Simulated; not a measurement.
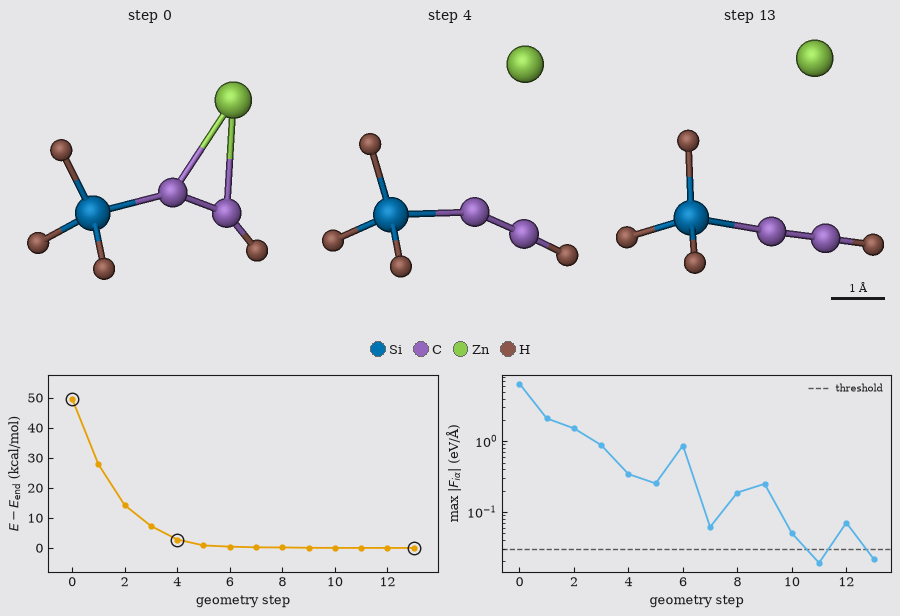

Frames of a relaxation of C₂H₄SiZn (coarse preliminary run), marked on the history of the run. The picture is a ball-and-stick view, seen at a tilt.

The start comes from a force field.

Computed with RKS PBE-D4/def2-SVP.

Input file:
```yaml
crystal:
  periodic: [false, false, false]
  atoms:
    - {symbol: Si, position_ang: [-0.351600, 1.113100, -0.360900]}
    - {symbol: C, position_ang: [0.300100, -0.480500, 0.095700]}
    - {symbol: C, position_ang: [0.125200, -1.673000, 0.640600]}
    - {symbol: Zn, position_ang: [2.175400, -1.419500, -0.084200]}
    - {symbol: H, position_ang: [-1.538000, 0.950500, -1.297200]}
    - {symbol: H, position_ang: [-0.853200, 1.876300, 0.835800]}
    - {symbol: H, position_ang: [0.657800, 1.961300, -1.045100]}
    - {symbol: H, position_ang: [-0.423500, -2.385100, 1.159400]}
basis:
  gaussian: {orbitals: def2-SVP}
hamiltonian: {xc: pbe, dispersion: d4}
relax: {f_tol: 0.03, max_steps: 200}
```

Command:
```bash
dft run in.yaml --threads 4 --pin off --events-out ev --progress --plain --max-ram 10444MiB
```

**What happens along the run?**

The energy falls by 49.7 kcal/mol in 13 geometry steps. The largest force component goes from 6.5 to 0.022 eV/Å. The forces were under the threshold at step 11 (counted from 0), but the run went on from there. Zn4 moves most after the best rigid fit: 0.97 Å. By element the largest moves are Zn 0.97 Å, C 0.75 Å, H 0.62 Å, Si 0.09 Å. Near-neighbour distances that change, for instance: C3–Zn4 2.189 → 3.554 Å, C2–Zn4 2.105 → 3.389 Å, Si1–Zn4 3.588 → 3.866 Å, C2–C3 1.323 → 1.229 Å. Bonds break: C2–Zn4 (2.10 → 3.39 Å), C3–Zn4 (2.19 → 3.55 Å). Bond angles that change, for instance: Si1–C2–C3 149.7° → 177.9°, C2–C3–H8 153.4° → 179.6°, C2–Si1–H7 112.4° → 107.9°. Cost: 13 s on 4 threads of Arm Neoverse V2, on a shared host. From step 0 to 4: Zn4 moves most (0.75 Å), energy −46.9 kcal/mol. From step 4 to 13: H7 moves most (0.41 Å), energy −2.81 kcal/mol.

| step | E − E(0), kcal/mol | largest force component, eV/Å |
| --- | --- | --- |
| 0 | 0.00 | 6.5090 |
| 1 | -21.84 | 2.1044 |
| 2 | -35.44 | 1.5200 |
| 3 | -42.38 | 0.8817 |
| 4 | -46.89 | 0.3432 |
| 5 | -48.86 | 0.2532 |
| 6 | -49.26 | 0.8699 |
| 7 | -49.50 | 0.0613 |
| 8 | -49.54 | 0.1880 |
| 9 | -49.65 | 0.2493 |
| 10 | -49.69 | 0.0501 |
| 11 | -49.69 | 0.0190 |
| 12 | -49.70 | 0.0704 |
| 13 | -49.70 | 0.0217 |
